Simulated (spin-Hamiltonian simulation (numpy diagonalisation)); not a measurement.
# EPR of a boron centre at 9.8 and 130 GHz

Powder spectra of a spin-1/2 centre with a boron nucleus, simulated with one spin Hamiltonian at two microwave frequencies and drawn against g in place of the field. Parameters: spin S = 1/2; g = 2.0130; A⊥(¹¹B) = 236 MHz and A∥(¹¹B) = 265 MHz. The lines are 3 mT wide (peak to peak).

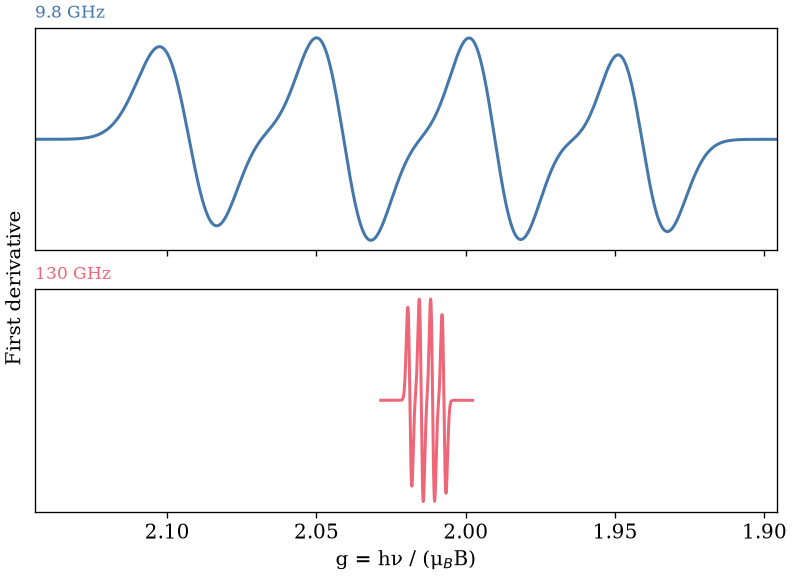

The hyperfine splitting by ¹¹B is about the same in field at each frequency, so on the g scale it shrinks as the frequency grows. A fifth of natural boron is ¹⁰B, whose spin of 3 adds seven lines of its own.
